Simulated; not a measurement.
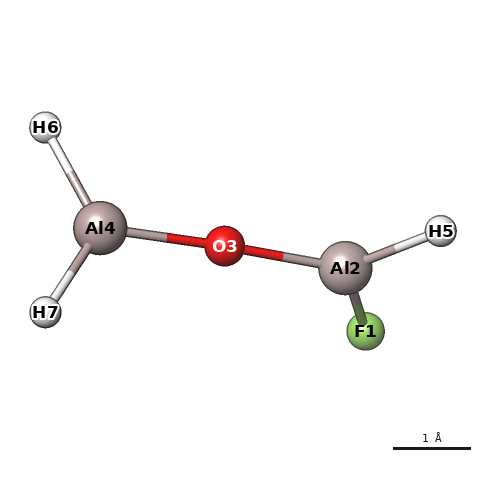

Numbered structure. The geometry was computed by an optimisation with PBE0-D4/def2-TZVP. No frequency run is at hand to confirm it as a minimum.

Give these bond angles: F1–Al2–O3, F1–Al2–H5, O3–Al2–H5, Al2–O3–Al4, O3–Al4–H6, H6–Al4–H7.

```
     angle  degrees
 F1–Al2–O3    119.0
 F1–Al2–H5    118.3
 O3–Al2–H5    122.6
Al2–O3–Al4    176.2
 O3–Al4–H6    118.2
 H6–Al4–H7    123.7
```

Timing: the PBE0-D4/def2-TZVP run behind this (7 atoms in its input) took 64 s on 2 threads of Arm Neoverse V2. The host was shared, so the time is rough. The program was a development build.
